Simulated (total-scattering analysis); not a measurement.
# Coordination and bond angles in glassy 41Al₂O₃–59SiO₂ (mol %)

Glassy 41Al₂O₃–59SiO₂ (mol %) at 300 K, in a periodic box of 65 atoms; ab initio molecular dynamics, DFT, PBE, plane waves, PAW, Langevin thermostat, no spin, fixed volume, run in the unnamed code. The density is 2.59 g/cm³, the mean pressure 0.7 GPa. All curves are averages over 1.7 ps. Such a short run of a small cell gives bond lengths well, but not slow rearrangements or the number of rare bonds. How it was made: atoms packed at random with minimum distances, then run at 3200, 1980 and 1060 K in turn at this level with a cheaper basis. A quench of picoseconds leaves more of the melt's disorder than a real glass has.

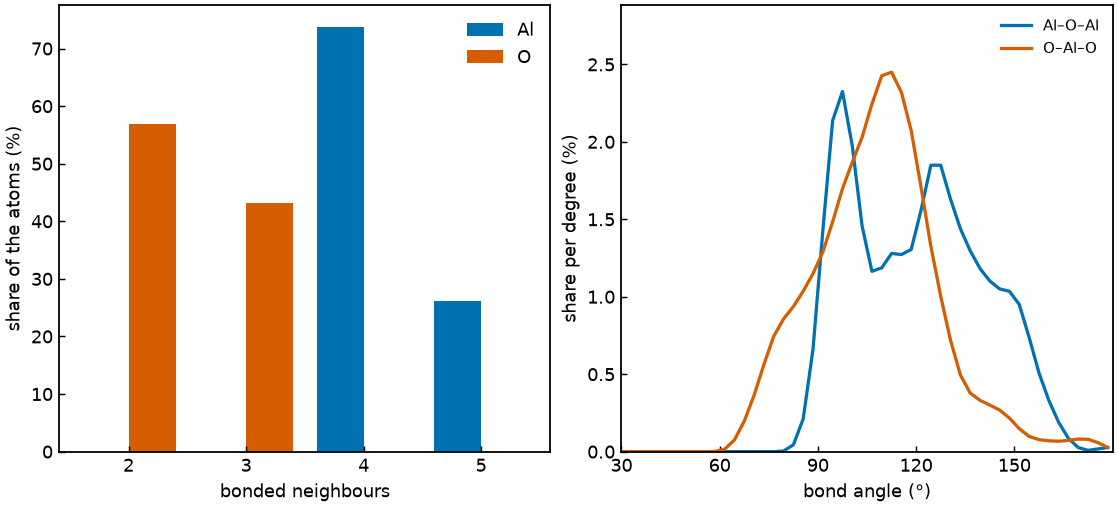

Two atoms count as bonded up to 2.54 Å for Al–O and 2.08 Å for Si–O, each the first minimum of its pair function. Si has no bars, having too few atoms. 74 % of the Al atoms have four neighbours (4.26 on average). 57 % of the O atoms have two neighbours (2.43 on average). Four in five Al–O–Al angles lie between 93° and 147°. The O–Al–O angle is most often about 111°.

Unless a measurement is named, the values are calculated.

Run time: 5.1 min on 1 × NVIDIA GB200 (shared by up to 3 runs) with 16 threads of Arm Neoverse V2, shared host (unnamed code, dynamics of 1500 steps, PBE, Al14Si10O41, 65 atoms, k-mesh 1×1×1, cutoff 420 eV).
